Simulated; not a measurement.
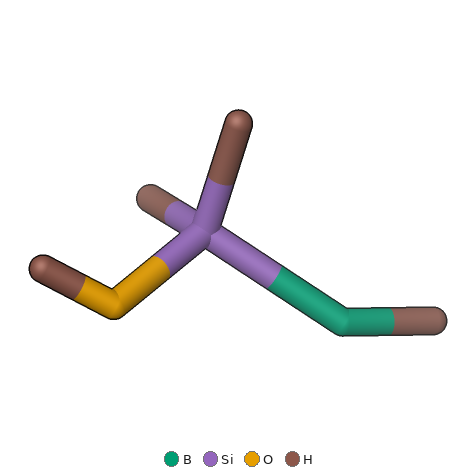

Charge 0, doublet. Computed geometry: PBE0-D4/def2-TZVP optimisation. No frequency run is at hand to confirm it as a minimum. Level of theory: UKS PBE-D4/def2-TZVPP.

Give the dispersion correction at this level.

Answer. −10.4 kJ/mol.

Estimate the ⟨S²⟩ of the determinant.

Answer. 0.754.

The PBE-D4/def2-TZVPP run behind this (7 atoms in its input) took 3.8 s (wall time) on 2 threads of Arm Neoverse V1. The host was shared, so the time is rough. The program was a development build.
